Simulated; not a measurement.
```sh
dft run in.yaml --threads 2 --pin off --events-out ev --progress --plain --max-ram 4352MiB
```

```yaml
crystal:
  periodic: [false, false, false]
  atoms:
    - {symbol: C, position_ang: [-0.570113, 0.424813, -0.216689]}
    - {symbol: C, position_ang: [0.566175, -0.403688, 0.268205]}
    - {symbol: Si, position_ang: [1.609867, -0.893983, 1.507946]}
    - {symbol: H, position_ang: [-1.388592, -0.195933, -0.595671]}
    - {symbol: H, position_ang: [-0.266643, 1.085800, -1.035125]}
    - {symbol: H, position_ang: [-0.970926, 1.049742, 0.582819]}
    - {symbol: H, position_ang: [1.020232, -1.066750, -0.511485]}
basis:
  gaussian: {orbitals: def2-TZVPP}
hamiltonian: {xc: pbe, dispersion: d4}
```

Describe the molecule in this file.

It has 7 atoms: 2 carbon, 4 hydrogen and 1 silicon (C₂H₄Si). This geometry has Cs symmetry. Coordination: 1 C tetrahedral; 1 C trigonal planar.

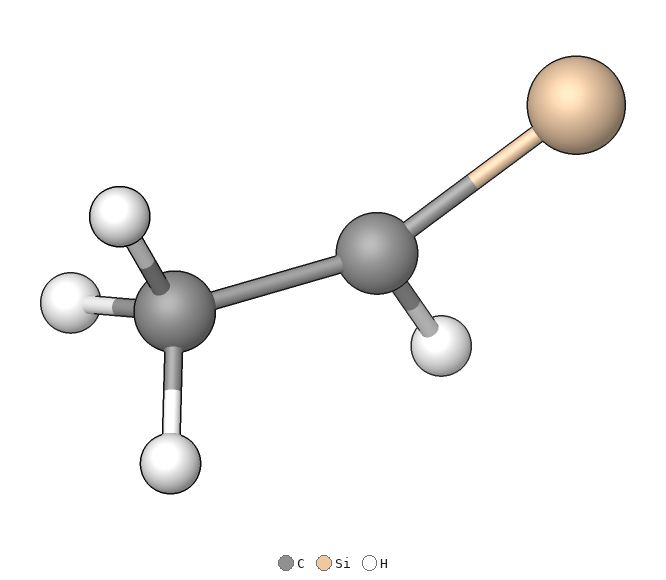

Timing: the PBE-D4/def2-TZVPP run behind this (7 atoms in its input) needed 1.5 s on 2 threads of Arm Neoverse V1. The host was shared, and the program was a development build.
